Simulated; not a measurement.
**Run report: CaAl₅ZnSi₉, density-of-states calculation**

CaAl₅ZnSi₉ (P1, 16 atoms in the cell), computed with DFT PBE, scalar-relativistic, plane waves, PAW, no spin polarisation.

The structure was built on a prototype by a generator; it need not be a known phase. It belongs to a series of runs on one base structure; here: elements placed on the fcc lattice with unlike neighbours, relaxed in part. Figures and captions count atoms from 1; the log counts them from 0 in places.

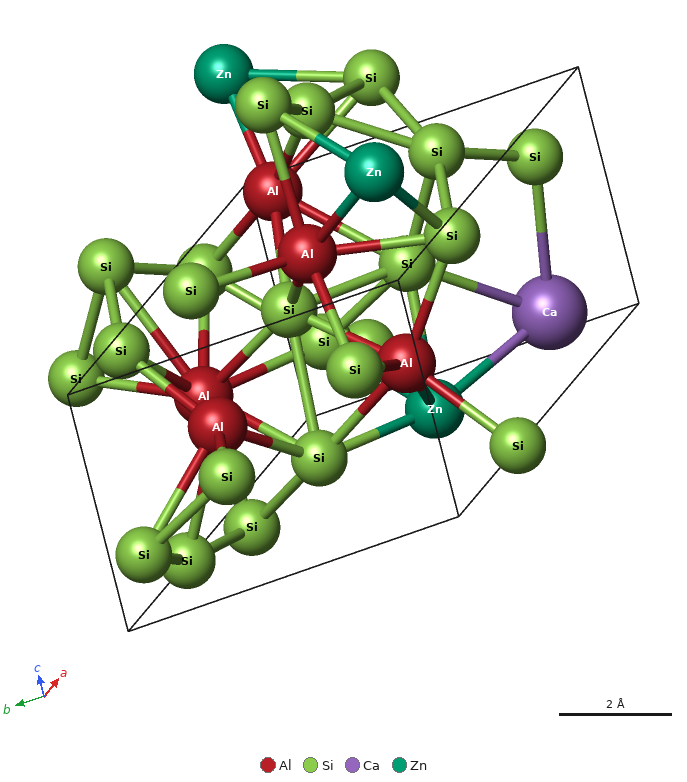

*The structure (ball-and-stick view of the cell of the calculation, seen at an oblique angle; bonded neighbours outside the cell are drawn too). An atom can appear more than once, as a periodic image.*

**The input**
```yaml
crystal:
  lattice:
    - [-4.232936, 4.369169, -4.280734]
    - [3.871441, 3.56093, 3.8376]
    - [4.435611, -3.923653, -4.040969]
  atoms:
    - { symbol: Al, position: [0.5063951306, 0.9531592372, 0.5177929378] }
    - { symbol: Al, position: [0.2408159731, 0.1941405988, 0.5251011185] }
    - { symbol: Al, position: [0.0983022944, 0.6698044823, 0.6177899481] }
    - { symbol: Al, position: [0.9715287418, 0.9184813155, 0.9454854821] }
    - { symbol: Al, position: [0.4221533958, 0.5088555177, 0.9776101774] }
    - { symbol: Si, position: [0.4341253837, 0.1020492294, 0.8456609321] }
    - { symbol: Si, position: [0.980552433, 0.1722875887, 0.7203972657] }
    - { symbol: Si, position: [0.7355318385, 0.4431927907, 0.6218865723] }
    - { symbol: Si, position: [0.5356355738, 0.6730703953, 0.7186431235] }
    - { symbol: Si, position: [0.728039749, 0.7246155276, 0.4354686809] }
    - { symbol: Si, position: [0.1784246455, 0.4619425261, 0.3110285417] }
    - { symbol: Si, position: [0.9322193841, 0.7411191257, 0.2353303815] }
    - { symbol: Si, position: [0.8400088896, 0.349407053, 0.9558071638] }
    - { symbol: Si, position: [0.2308303576, 0.7326878335, 0.1019973935] }
    - { symbol: Ca, position: [0.7420435854, 0.0861719762, 0.236475959] }
    - { symbol: Zn, position: [0.3979427682, 0.2490235479, 0.2183672758] }
basis:
  ecutwfc: 420
kpoints:
  mp_grid: { grid: [6, 6, 6] }
hamiltonian:
  xc: pbe
scf:
  occupations: { method: gaussian, width: 0.1 }
  n_extra_bands: 8
output:
  forces: true
  stress: true
  eigenvalues: true
  populations: true
  dos:
    method: { smearing: { sigma: 0.1, scheme: gaussian } }
    projected: true
    de: 0.02
  write_density: true
  write_potential: true
  elf: true
  volumetric_format: npy
```

Machine: 4 threads of Intel Xeon (Granite Rapids), 32 GiB of memory available, shared host.

Command:
```bash
dft run input.yaml --threads 4 --pin off --max-ram 9216MiB --backend cpu --events-out ev --progress --plain --runs-dir out
```

**Output**
```
scf.n_extra_bands = 8 over 37 filled bands (N_el = 73.0): the run solves 45 bands
Engine: dft, x86_64-unknown-linux-gnu
Pseudopotentials: kind: paw
Pseudopotential: Al, paw, valence charge 3, recommended cutoff 420 eV (normal), Al.paw
Pseudopotential: Si, paw, valence charge 4, recommended cutoff 420 eV (normal), Si.paw
Pseudopotential: Ca, paw, valence charge 10, recommended cutoff 420 eV (normal), Ca.paw
Pseudopotential: Zn, paw, valence charge 12, recommended cutoff 420 eV (normal), Zn.paw
Functional definition: PBE
  parameter kappa = 0.804
  parameter beta = 0.06672455060314922
  exchange = pbe_x(kappa = kappa, mu = beta*pi^2/3)
  correlation = pbe_c(beta = beta)
Crystal: 16 atoms, lattice volume = 272.538 Å³
Basis set: ecut = 420 eV, 5313 PW (Γ), exchange–correlation on 100×90×96 points (8 copies of the dense FFT grid, shifted against one another)
Bands: 45, of which v1, the nominal top of the filled ones, is band 37 counted from 1 (36 counted from 0)
Symmetry: 1 space group operations
Space group: P1 (ITA 1), of the structure as read, at distance tolerance 6.5e-5 Å
k-points: 112 of 216 (time reversal used)
Non-local potential: Al, projectors of the file, l = 0: 2, l = 1: 2, l = 2: 1
Non-local potential: Si, projectors of the file, l = 0: 2, l = 1: 2, l = 2: 2
Non-local potential: Ca, projectors of the file, l = 0: 3, l = 1: 2, l = 2: 2
Non-local potential: Zn, projectors of the file, l = 0: 2, l = 1: 2, l = 2: 3, l = 3: 1
PAW form: soft (Blöchl's): semilocal exchange-correlation on the pseudo side does not see the compensation charge
PAW one-centre angular grid: Al, 110 points (default); XC on 64 Gauss nodes
PAW one-centre angular grid: Si, 110 points (default); XC on 64 Gauss nodes
PAW one-centre angular grid: Ca, 110 points (default); XC on 64 Gauss nodes
PAW one-centre angular grid: Zn, 590 points (default); XC on 64 Gauss nodes
Initial density: superposition of atomic densities (neutral atoms: chi_scale 0, normalization atom), corrected by the library's trained network
Initial wavefunctions: pseudopotential atomic-orbital guess
Functional: x = pbe(κ = 0.804, μ = 0.2195149727645171), c = pbe(β = 0.06672455060314922)
SCF iter   1: F=—  HF=-13543.005316 eV  |F-HF|=—  |Δ(HF+E_count)|=         —  Δρ=2.20e-3  dr2=1.48e-2  ethr=1.77e-3  ⟨swp⟩=7.9  Hψ=24359  notcnv=0
preconditioner: auto → Kerker (q_TF=auto, 2.190 Å⁻¹)  [metal: Δε(μ)=0.008 eV  Ē_g=6.550 eV  σ=0.100 eV  W_gap=0.04  n_scr=48 (ndim 8)  ℏωp=18.1 eV  f_vac=0.000  D(μ)=6.43/eV (n_scr^D=42)]
SCF iter   2: F=—  HF=-13543.007146 eV  |F-HF|=—  |Δ(HF+E_count)|=   1.83e-3  Δρ=1.26e-3  dr2=5.11e-3  ethr=2.03e-5  ⟨swp⟩=2.0  Hψ=9240  notcnv=0
SCF iter   3: F=—  HF=-13543.007478 eV  |F-HF|=—  |Δ(HF+E_count)|=   3.32e-4  Δρ=8.51e-4  dr2=1.25e-3  ethr=6.99e-6  ⟨swp⟩=2.0  Hψ=7925  notcnv=0
SCF iter   4: F=—  HF=-13543.006826 eV  |F-HF|=—  |Δ(HF+E_count)|=   6.51e-4  Δρ=1.66e-4  dr2=8.13e-5  ethr=1.71e-6  ⟨swp⟩=2.3  Hψ=7977  notcnv=0
SCF iter   5: F=—  HF=-13543.006781 eV  |F-HF|=—  |Δ(HF+E_count)|=   4.55e-5  Δρ=6.93e-5  dr2=2.03e-5  ethr=1.11e-7  ⟨swp⟩=2.2  Hψ=6225  notcnv=0
SCF iter   6: F=—  HF=-13543.006779 eV  |F-HF|=—  |Δ(HF+E_count)|=   1.48e-6  Δρ=9.90e-6  dr2=4.74e-7  ethr=2.78e-8  ⟨swp⟩=2.6  Hψ=7761  notcnv=0
SCF iter   7: F=-13543.006779 eV  HF=-13543.006779 eV  |F-HF|=2.53e-8  |Δ(HF+E_count)|=   4.15e-8  Δρ=4.96e-6  dr2=6.28e-8  ethr=1.37e-10  ⟨swp⟩=15.0  Hψ=40553  notcnv=0
SCF 1 converged in 7 iterations: F = -13543.006779 eV  dr2 = 6.28e-8
  greatest PAW one-centre occupation: 0.995 electrons in one spin orbital (limit 2), on the Ca atom at site 14 (counted from 0), in its partial waves of l = 0
SCF converged after 7 iterations
Free energy (F): -13543.006779 eV
Harris-Foulkes:  -13543.006779 eV  (|F-HF|=2.53e-8)
Internal energy: -13542.974603 eV  (E = F + TS)
E sigma→0 (E₀):  -13542.990691 eV
Entropy (-TS):   -0.032177 eV (-2.011 meV/atom)
Fermi energy:    8.656054 eV
--- Per-component energies (eV) ---
  E_band       = 73.317921
  E_kinetic    = 885.426214
  E_local      = -3113.650558  (includes V_loc(G=0)·N_el)
  E_nonlocal   = 956.274912
  E_hartree    = 1315.148834
  E_xc         = -973.479603
  E_vxc        = -793.470214  (∫ρ·V_xc dr)
  E_paw        = -9629.897346  (= ΣΔE_a)
  E_vpaw       = -491.552342  (= ΣTr[D̂ρ^β])
  E_aug_tail   = -0.000317  (compensation charges beyond the density's cutoff)
  E_ewald      = -2982.796738
  E_smearing   = -0.032177  (= −TS)
  E_closure    = 0.000000  (closes the sum)
  Σ components = -13543.006779   (vs F -13543.006779, Δ=0.00e0)
--- Forces (eV/Å), atoms counted from 1 ---
  atom   1  Al    -0.01219881    -0.02313041    -0.00099794
  atom   2  Al     0.01141062    -0.01232541     0.01844367
  atom   3  Al     0.02333491     0.01696457     0.01873546
  atom   4  Al     0.00445620    -0.03361806     0.01784340
  atom   5  Al    -0.01033183    -0.00531379     0.00431393
  atom   6  Si     0.04497188    -0.02149246    -0.05639373
  atom   7  Si    -0.05889234     0.03011707     0.00393125
  atom   8  Si     0.04122565    -0.02505125     0.03116659
  atom   9  Si    -0.03741361     0.00056220    -0.07326231
  atom  10  Si     0.03563594    -0.00647482     0.02917003
  atom  11  Si    -0.04118455    -0.04005492    -0.01430507
  atom  12  Si    -0.01206078     0.05982558     0.01160326
  atom  13  Si     0.03558463    -0.01657844    -0.00651222
  atom  14  Si     0.01443052     0.01835748     0.02622265
  atom  15  Ca    -0.03316402     0.01760171     0.01391879
  atom  16  Zn    -0.00577107     0.04059551    -0.02396500
  max |Σ_I F_I| component: 8.72e-5 eV/Å
--- Stress (GPa, compression-positive) ---
       -0.139482      -0.170913       0.105469
       -0.170913       0.090032       0.002085
        0.105469       0.002085       0.555142
  P = ⅓ Tr σ = 0.1686 GPa (1.686 kbar)
--- Band table (eV; the first three rows and the last of 112) ---
  k-point 0: bands = ["-32.0093", "-13.1267", "-13.1003", "-13.0950", "-3.7980", "-1.2116", "-0.5664", "-0.5166", "-0.1581", "0.1674", "0.6228", "0.9765", "1.0976", "1.1609", "1.1868", "1.2656", "1.3498", "1.6292", "1.7221", "2.0468", "2.2729", "3.5228", "4.8345", "4.8831", "5.0145", "5.2294", "5.8196", "6.2799", "6.7096", "7.1756", "7.3902", "7.9152", "7.9580", "8.0922", "8.1680", "8.4826", "8.7213", "9.1817", "9.2682", "9.5945", "9.6419", "9.9037", "10.2094", "10.4726", "10.5319"]
  k-point 1: bands = ["-32.0093", "-13.1267", "-13.1003", "-13.0951", "-3.6994", "-1.6472", "-0.7505", "-0.3603", "-0.0979", "0.3480", "0.4912", "0.9942", "1.0804", "1.1276", "1.2133", "1.2883", "1.4889", "1.5450", "2.1035", "2.2532", "2.6294", "3.4421", "4.1058", "4.4399", "5.6117", "5.8289", "5.9660", "6.2391", "6.5133", "6.6895", "7.0870", "7.2662", "7.5195", "7.8270", "8.2097", "8.4374", "8.6236", "9.1837", "9.4699", "9.7294", "9.8619", "10.0406", "10.2947", "10.6402", "10.8135"]
  k-point 2: bands = ["-32.0093", "-13.1268", "-13.1003", "-13.0953", "-3.4113", "-2.3103", "-0.9612", "-0.5314", "0.0367", "0.5132", "0.6280", "1.0243", "1.0429", "1.1203", "1.2519", "1.3769", "1.4375", "1.8998", "2.3677", "2.7288", "3.2552", "3.4802", "3.8284", "4.5895", "4.9583", "5.2846", "5.5592", "5.9644", "6.3977", "6.7167", "6.9567", "7.1399", "7.3337", "7.5827", "7.8053", "8.5646", "8.7483", "8.8998", "9.3540", "9.4883", "9.9042", "10.4085", "10.4880", "10.6840", "11.1252"]
  k-point 111: bands = ["-32.0093", "-13.1277", "-13.1004", "-13.0953", "-2.6746", "-2.3076", "-1.6826", "-1.0563", "-0.7833", "-0.5732", "0.9456", "1.0667", "1.1209", "1.1639", "1.2032", "1.5558", "2.1543", "2.5512", "3.1388", "3.1962", "3.6631", "4.2072", "4.5486", "5.1878", "5.3629", "5.5269", "5.9205", "6.0484", "6.3077", "6.5184", "6.5545", "6.7260", "6.8652", "7.1794", "7.3315", "7.6234", "7.9962", "8.0555", "8.1365", "8.4702", "8.8503", "9.2597", "9.5461", "9.8340", "10.1188"]
--- Löwdin populations: 16 sites ---
  site symbol       q [e]
     0     Al      2.9408
     1     Al      2.9676
     2     Al      2.8807
     3     Al      3.0435
     4     Al      3.0869
     5     Si      4.3661
     6     Si      4.1342
     7     Si      4.2400
     8     Si      4.1133
     9     Si      4.1303
    10     Si      4.2422
    11     Si      4.1466
    12     Si      4.0331
    13     Si      4.1827
    14     Ca      8.2965
    15     Zn     10.8623
  spilling = 0.018262 (of n_electrons = 73.000000)
```

**File populations.tsv**
```
# site	symbol	l	j	q
# orbitals = lowdin
# n_electrons = 73.000000
# spilling = 0.018262
0	Al	0_3S	-	0.991132
0	Al	1_3P	-	1.949693
1	Al	0_3S	-	0.999434
1	Al	1_3P	-	1.968133
2	Al	0_3S	-	1.031248
2	Al	1_3P	-	1.849484
3	Al	0_3S	-	1.098399
3	Al	1_3P	-	1.945101
4	Al	0_3S	-	1.025491
4	Al	1_3P	-	2.061386
5	Si	0_3S	-	1.367465
5	Si	1_3P	-	2.998659
6	Si	0_3S	-	1.401274
6	Si	1_3P	-	2.732958
7	Si	0_3S	-	1.385217
7	Si	1_3P	-	2.854779
8	Si	0_3S	-	1.372310
8	Si	1_3P	-	2.741003
9	Si	0_3S	-	1.365166
9	Si	1_3P	-	2.765161
10	Si	0_3S	-	1.401904
10	Si	1_3P	-	2.840329
11	Si	0_3S	-	1.334289
11	Si	1_3P	-	2.812354
12	Si	0_3S	-	1.357940
12	Si	1_3P	-	2.675126
13	Si	0_3S	-	1.402668
13	Si	1_3P	-	2.780045
14	Ca	0_3S	-	1.975136
14	Ca	0_4S	-	0.341595
14	Ca	1_3P	-	5.979736
15	Zn	0_4S	-	0.924202
15	Zn	2_3D	-	9.938057
```

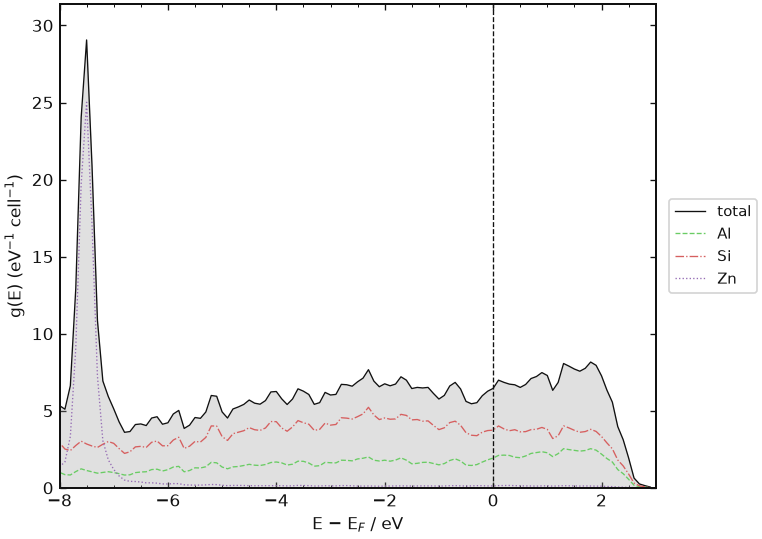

*Density of states (projected on Löwdin-orthogonalised atomic shells), with energies from the Fermi level.*

There are states at the Fermi level: a metal at this level of theory.

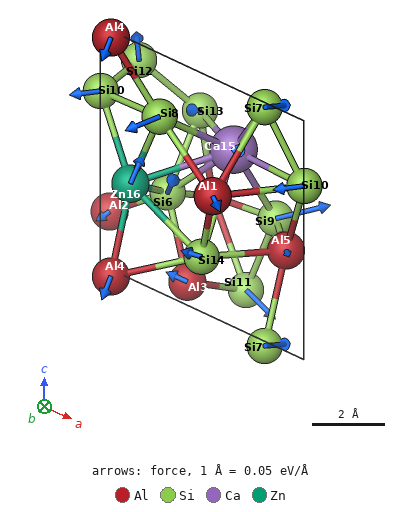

*Forces on the atoms as blue arrows (ball-and-stick view of the cell of the calculation, set on other vectors, along the b axis; atoms are numbered from 1 in the order of the input).*

The largest act on Si9 (0.08 eV/Å); Si6 (0.08 eV/Å); Si7 (0.07 eV/Å); Si8, Si11, Si12 (0.06 eV/Å), among others. The geometry is not a stationary point of this energy.

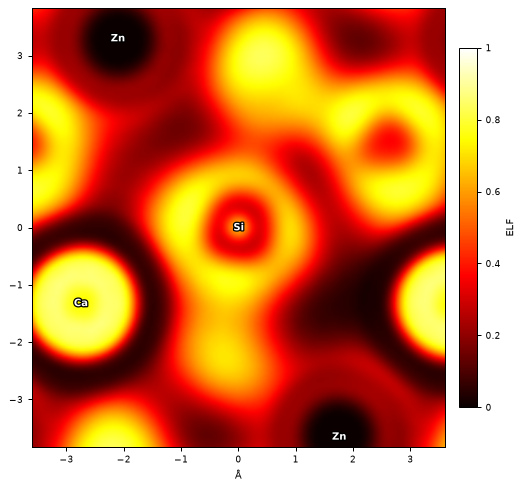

*Electron localisation function on the (011̄) plane of the conventional cell.*

Atoms in the plane: Si, Ca and Zn. The strong features right at Ca lie inside the PAW spheres (semicore, d or f shells) and say nothing about bonding. The fields are those of the smooth PAW valence density.

**Summary**

```json
{"quantity": "outcome", "value": "converged"}
{"quantity": "space group (tolerance 0.01 Å)", "value": "P1 (1)"}
{"quantity": "electrons treated", "value": "73"}
{"quantity": "free energy", "value": "−13543.0068 eV"}
{"quantity": "Fermi energy", "value": "8.656 eV"}
{"quantity": "gap on the k-point mesh", "value": "none (metallic)"}
{"quantity": "pressure", "value": "0.17 GPa"}
{"quantity": "largest force (length of the vector)", "value": "0.082 eV/Å"}
{"quantity": "wall time", "value": "24 s (CPU time 94 s)"}
{"quantity": "peak memory", "value": "1.3 GiB"}
```
